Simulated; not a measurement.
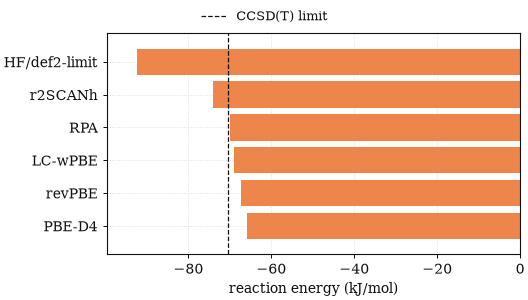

Electronic reaction energy of BGeH₄Br ([BH2][GeH2][Br]) + HCl (Cl) → GeH₂BrCl ([Cl][GeH2][Br]) + BH₃ (B) (SMILES in brackets) at several levels (functionals in def2-TZVPP unless a basis is named), isolated molecules at PBE0-D4 triple-zeta geometries, minima by their frequencies, no zero-point or thermal terms. The line is frozen-core CCSD(T) at the basis limit (MP2 extrapolated from triple and quadruple zeta, plus CCSD(T) less MP2 in a smaller set). RPA holds a correlation term that converges slowly with the basis, so part of the distance to the limit is basis error. No dispersion term is added to r2SCANh, LC-wPBE and revPBE.

Which level comes closest to the line (CCSD(T) limit), and which misses most?

Answer. Closest RPA (−70.0 kJ/mol), against −70.4 kJ/mol; farthest HF/def2-limit (−92.4 kJ/mol).

What range do the values span, the line included?

Answer. From −92.4 kJ/mol (HF/def2-limit) to −65.9 kJ/mol (PBE-D4).

Note: no scalar relativity up to krypton; outer-core shells are correlated without core-valence functions, which makes the correlated values less sure.
